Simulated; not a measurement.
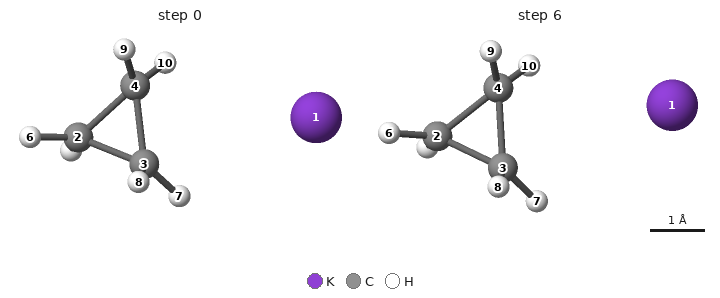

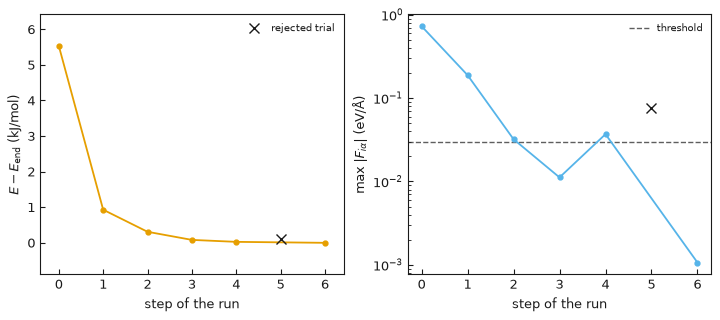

First and last geometry of a relaxation of C3H6K (charge +1) (coarse preliminary run), with the history of the run. Style: ball-and-stick. Shown at a tilt.

Theory: RKS PBE-D4/def2-SVP. (force threshold 0.03 eV/Å; at most 250 steps)

What do the curves and the structures tell?

Answer. It converged. The largest move after the best rigid fit is that of the K atom, 0.25 Å. Largest moves by element: K 0.25 Å, H 0.13 Å, C 0.08 Å. Some distances before and after: H–K 3.406 → 3.605 Å, C–K 3.722 → 3.589 Å, C–K 3.517 → 3.591 Å, H–K 3.561 → 3.618 Å. Over 5 accepted moves (6 points after the start) the energy falls by 5.53 kJ/mol. Largest force component: 0.73 eV/Å at the start, 0.0011 eV/Å at the end. The line search rejected the trial step at point 5 of the run, counted from 0. The forces were under the threshold at step 3 (counted from 0), but the run went on from there.

Run time: the run behind this (10 atoms in its input) took 7.5 s (wall time) on 4 threads of Intel Xeon Platinum 8488C. Command: `dft run in.yaml --threads 4 --pin off --events-out ev --progress --plain --max-ram 9574MiB`. The host was shared with other jobs. The program was a development build.
